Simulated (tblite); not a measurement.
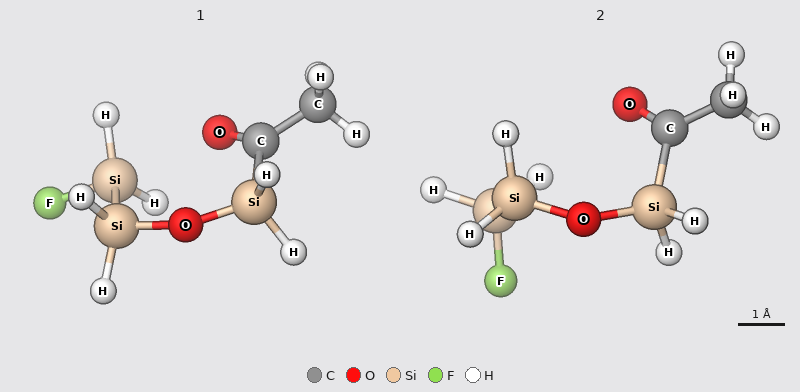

Two geometries of C2H9FO2Si3, drawn at one scale. One is the start of a relaxation, the other its converged end. A ball-and-stick model, seen from a free direction.

The calculation used GFN2-xTB geometry optimisation, gas phase in tblite. 

Which geometry has the lower energy?

Answer. Structure 1 is the relaxed one. An H atom moves most after the best rigid fit: 2.34 Å. Largest moves by element: H 2.34 Å, F 2.06 Å, Si 0.81 Å, O 0.70 Å, C 0.60 Å. Among the contacts that change: O–Si 3.905 → 2.614 Å, O–Si 1.655 → 1.597 Å, H–Si 1.500 → 1.461 Å, Si–Si 2.330 → 2.298 Å. Among the angles between lasting bonds that change: Si–O–Si 138.4° → 152.1°, H–Si–H 105.5° → 114.7°, Si–Si–F 110.2° → 101.7°. Among other motions, groups turn about O–Si by about 40°, O–Si by about 30°, C–Si by about 30°. After 198 geometry steps the energy has fallen by 12.1 kcal/mol. Cost: 3.2 s on 1 thread of Arm Neoverse N1, on a shared host.
